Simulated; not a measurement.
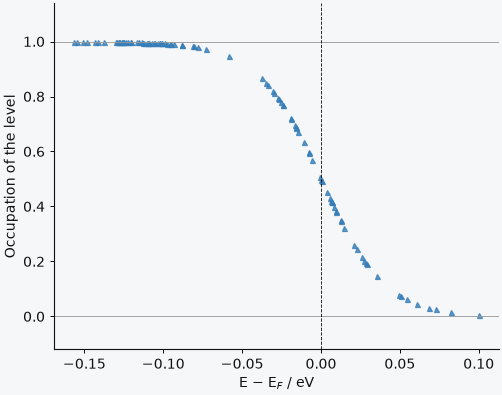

Occupations of the one-electron levels of the k mesh against their energy, from a run on TiO2F, space group P4/mmm (No. 123), 4 atoms in the cell, with the program.

Question: Which smearing scheme was used (Fermi-Dirac, Gaussian, Methfessel-Paxton or cold), and about what width?

Answer: Fermi-Dirac smearing with a width of 0.02 eV. The occupations stay between 0 and 1 and have long exponential tails; the slope at the Fermi level is 1/(4 × width).

Cost: the run behind this (4 atoms in its input) took 36 s (wall time) on one thread of Intel Xeon 6975P-C (Granite Rapids). The host was shared with other jobs. The program was a development build.
